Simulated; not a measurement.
Consider Y2CF2 monolayer.

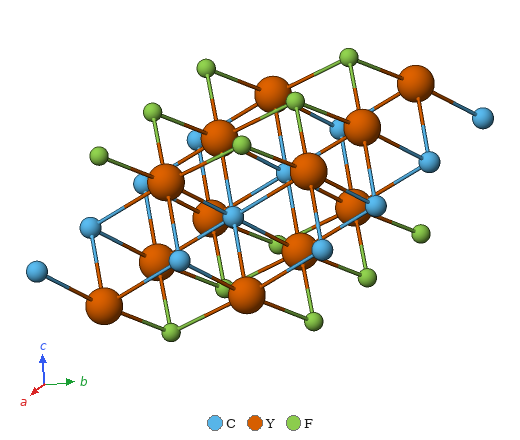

The structure (carbon blue, yttrium orange, fluorine green). 3×2×1 cells are drawn. Some periodic images of atoms are drawn too.

The cell holds 5 atoms: 1 C, 2 Y and 2 F. Its edges and angles: a = 3.534 Å, b = 3.534 Å, c = 33.200 Å, α = 90.0°, β = 90.0°, γ = 120.0°. Vacuum lies along c.

```xyz
5
Lattice="3.5343 0.0000 0.0000 -1.7671 3.0608 0.0000 0.0000 0.0000 33.2000" Properties=species:S:1:pos:R:3
C     0.0000    0.0000   10.0000
Y     0.0000    2.0405   11.3646
Y     1.7671    1.0203    8.6354
F     1.7671    1.0203   12.5149
F     0.0000    2.0405    7.4851
```

Method: DFT PBEsol, scalar-relativistic, plane waves, PAW; PAW set soft_1. Run with cutoff 420 eV, 12×12×1 k-mesh, fixed occupations, PAW set soft 1. Values taken over the cell's volume include its vacuum. Dielectric tensors refer to the cell with its vacuum. The PAW files were made for PBE and serve the other functionals too. The starting cell was built on a prototype and not taken from a measurement.

**Question.** What does the calculation give for the Born charge (rows field, columns displacement)?

Neutrality makes the Born charges add up to zero. Symmetry leaves 3 kinds of site among the 5 atoms, and equivalent atoms share their principal values. Mean Born charge (rows field, columns displacement): C1 -3.70, Y2 3.17, F4 -1.32 e.

Born charge (rows field, columns displacement) (e), principal values of the symmetric part by kind of site:

| atom | atoms with these values | low | middle | high | mean |
| --- | --- | --- | --- | --- | --- |
| C1 | 1 | -5.35 | -5.35 | -0.41 | -3.70 |
| Y2 | 2 | 0.62 | 4.44 | 4.44 | 3.17 |
| F4 | 2 | -1.77 | -1.77 | -0.42 | -1.32 |

In full for Y2:

```
4.44 0.00 0.00
0.00 4.44 0.00
0.00 0.00 0.62
```

Measured cost: 20 min on 4 threads of Arm Neoverse V1, shared host (DFPT phonons and Raman tensors, PBEsol, Y2CF2, 5 atoms, k-mesh 12×12×1, cutoff 420 eV).

[Logs are printed without paths, hosts, clocks, repeated set-up lines and the standing remarks that a program may print on its own settings, such as how far it seeks lower states.]

[Hosts, paths, dates, database ids (printed as entryN), source tags and the programs' standing remarks are cut or masked in the printed files.]
